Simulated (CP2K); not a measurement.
# GFN2-xTB run of C3H4ClN (SMILES [H]/N=C1/CC1Cl)

Aim: the vertical electron affinity of C3H4ClN at GFN2-xTB, from 2 runs. 

Program for the calculation: CP2K 2026.2.

2 further runs of the same task are left out: 1 that didn't finish, 1 set aside as unsound or not needed.

## 1. The system as given

The species is C3H4ClN (9 atoms), meant as a singlet with charge 0. As SMILES, `[H]/N=C1/CC1Cl`. Geometry: relaxed at GFN2-xTB.

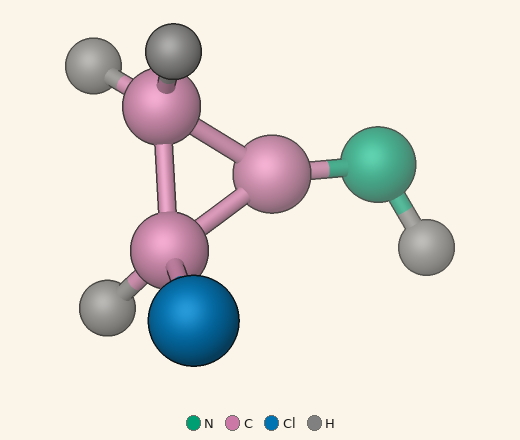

Viewed from a chosen angle; nitrogen teal, carbon pink, chlorine blue, hydrogen grey.

## 2. A single-point energy at GFN2-xTB

molecule.xyz

```xyz
9

N      0.065090     1.383900    -1.315380
C      0.108170     0.501190    -0.448450
C      0.835330    -0.649930     0.067210
C     -0.472590    -0.205290     0.710570
Cl    -1.911810    -1.204730     0.482590
H     -0.750140     1.996080    -1.291060
H      0.830900    -1.551130    -0.529380
H      1.748780    -0.505940     0.626210
H     -0.453730     0.235850     1.697690
```

gas.inp

```
&global
 project_name gas
 run_type ENERGY
 print_level MEDIUM
&end global
&force_eval
 method QUICKSTEP
 &dft
  &qs
   method XTB
   eps_default 1.0E-10
   &xtb
    gfn_type TBLITE
    &tblite
     method GFN2
    &end tblite
    check_atomic_charges F
   &end xtb
  &end qs
  &poisson
   periodic NONE
   poisson_solver ANALYTIC
  &end poisson
  &scf
   scf_guess ATOMIC
   eps_scf 1.0E-06
   max_scf 150
   added_mos 4
   &diagonalization
    algorithm STANDARD
   &end diagonalization
   &mixing
    method DIRECT_P_MIXING
    alpha 0.4
   &end mixing
   &smear ON
    method FERMI_DIRAC
    electronic_temperature [K] 300
   &end smear
  &end scf
  &print
   &moments
    periodic F
    reference COM
    max_moment 1
   &end moments
   &mo ON
    energies T
    occupation_numbers T
    ndigits 6
    &each
     qs_scf 0
    &end each
    add_last NUMERIC
   &end mo
   &hirshfeld OFF
   &end hirshfeld
  &end print
 &end dft
 &subsys
  &cell
   abc 11.7 11.5 11
   periodic NONE
  &end cell
  &topology
   coord_file_name molecule.xyz
   coord_file_format XYZ
   &center_coordinates
   &end center_coordinates
  &end topology
 &end subsys
&end force_eval
```

Started as:

```
$ OMP_NUM_THREADS=1 cp2k.psmp -i gas.inp > gas.out 2>&1
```

Log:

```text
CP2K| version string:                                       CP2K version 2026.2
[...]
 GLOBAL| Method name                                                        CP2K
[...]
 GLOBAL| Run type                                                         ENERGY
[...]
                             - Atoms:                                          9
[...]
                             - Spherical basis functions:                     29
[...]
 Number of electrons:                                                         28
[...]
  *** SCF run converged in    17 steps ***
[...]
  Fermi energy:                                                -0.29336786598514
[...]
 TB_DIPOLE| Moment [Debye]          1.54211903       0.73313410       0.60318610
 TB_DIPOLE| Derivative [a.u.]       0.00000000       0.00000000       0.00000000
[...]
 ENERGY| Total FORCE_EVAL ( QS ) energy [hartree]            -15.861910851378195
[...]
```

Run time: 1 s. Hardware: 1 thread of Intel Xeon 6975P-C (Granite Rapids), shared host; peak memory 0.19 GiB.

## 3. The doublet anion, same level

molecule.xyz is that of step 2.

molecule.inp

```
&GLOBAL
 PROJECT molecule
 RUN_TYPE ENERGY
 PRINT_LEVEL MEDIUM
&END GLOBAL
&FORCE_EVAL
 METHOD Quickstep
 &DFT
  CHARGE -1
  MULTIPLICITY 2
  LSD T
  # Quickstep
  &QS
   METHOD XTB
   EPS_DEFAULT 1.0E-10
   &XTB
    GFN_TYPE TBLITE
    &TBLITE
     METHOD GFN2
    &END TBLITE
    CHECK_ATOMIC_CHARGES F
   &END XTB
  &END QS
  &POISSON
   PERIODIC NONE
   POISSON_SOLVER ANALYTIC
  &END POISSON
  &SCF
   SCF_GUESS ATOMIC
   EPS_SCF 1.0E-06
   MAX_SCF 150
   ADDED_MOS 2
   &DIAGONALIZATION
    ALGORITHM STANDARD
   &END DIAGONALIZATION
   &MIXING
    METHOD DIRECT_P_MIXING
    ALPHA 0.4
   &END MIXING
   &SMEAR ON
    METHOD FERMI_DIRAC
    ELECTRONIC_TEMPERATURE [K] 300
   &END SMEAR
  &END SCF
  &PRINT
   &MOMENTS
    PERIODIC F
    REFERENCE COM
    MAX_MOMENT 1
   &END MOMENTS
   &MO ON
    ENERGIES T
    OCCUPATION_NUMBERS T
    NDIGITS 6
    &EACH
     QS_SCF 0
    &END EACH
    ADD_LAST NUMERIC
   &END MO
   &HIRSHFELD OFF
   &END HIRSHFELD
  &END PRINT
 &END DFT
 # structure
 &SUBSYS
  &CELL
   ABC 11.7 11.5 11
   PERIODIC NONE
  &END CELL
  &TOPOLOGY
   COORD_FILE_NAME molecule.xyz
   COORD_FILE_FORMAT XYZ
   &CENTER_COORDINATES
   &END CENTER_COORDINATES
  &END TOPOLOGY
 &END SUBSYS
&END FORCE_EVAL
```

Started as:

```
$ OMP_NUM_THREADS=1 cp2k.psmp -i molecule.inp > molecule.out 2>&1
```

Log:

```text
CP2K| version string:                                       CP2K version 2026.2
[...]
 GLOBAL| Method name                                                        CP2K
[...]
 GLOBAL| Run type                                                         ENERGY
[...]
                             - Atoms:                                          9
[...]
                             - Spherical basis functions:                     29
[...]
 Number of electrons:                                                         15
[...]
  *** SCF run converged in    19 steps ***
[...]
  Fermi energy:                                                -0.01108102238617
[...]
 TB_DIPOLE| Moment [Debye]         -0.39690352      -1.14033322       1.40063605
 TB_DIPOLE| Derivative [a.u.]       0.00000000       0.00000000       0.00000000
[...]
 ENERGY| Total FORCE_EVAL ( QS ) energy [hartree]            -15.997318607682152
[...]
```

Run time: 0.97 s. Hardware: 1 thread of Intel Xeon 6975P-C (Granite Rapids), shared host; peak memory 0.19 GiB.

## 4. Summary of results

Level: GFN2-xTB.

```
                                                  quantity         value
                             singlet C3H4ClN: total energy  -15.86191 Eh
singlet C3H4ClN: dipole moment (from atomic charges alone)        1.81 D
                              singlet C3H4ClN: HOMO energy     -10.45 eV
                              singlet C3H4ClN: LUMO energy      -7.09 eV
                            singlet C3H4ClN: HOMO–LUMO gap       3.36 eV
                               doublet anion: total energy  -15.99732 Eh
         doublet anion: HOMO energy (highest over α and β)      -0.48 eV
          doublet anion: LUMO energy (lowest over α and β)      -0.13 eV
         vertical electron affinity (to the doublet anion)      3.685 eV
```

At fixed nuclei the extra electron is bound by 3.68 eV (356 kJ/mol). A minimal valence basis can't be trusted even for the sign of an electron affinity. xTB total energies overstate such differences by several eV unless an empirical shift is taken off; none is applied here. The dipole (singlet C3H4ClN) comes from point charges on the atoms alone, without atomic dipoles, so it is partial.
